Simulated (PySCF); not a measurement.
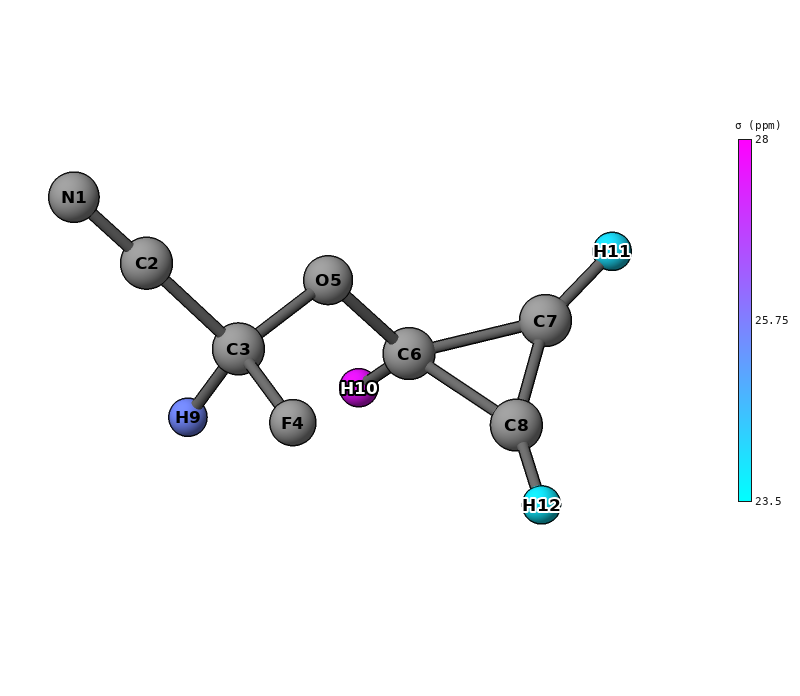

Atoms are coloured by their isotropic NMR shieldings (H only, the others grey). Geometry: an end point of a reaction path computed with GFN2-xTB. Properties computed with GIAO PBE0/pcSseg-1 NMR shielding, non-relativistic, gas phase (PySCF 2.14.0).

List the isotropic NMR shieldings of the H atoms.

```tsv
atom	σ (ppm)
H9	25.57
H10	27.62
H11	24.04
H12	23.86
```

Run time: the PBE0/pcSseg-1 NMR shielding run behind this (12 atoms in its input) needed 15 s of wall time on one thread of Arm Neoverse V1, with a peak memory of 0.72 GiB. The host was shared, so the time is rough.
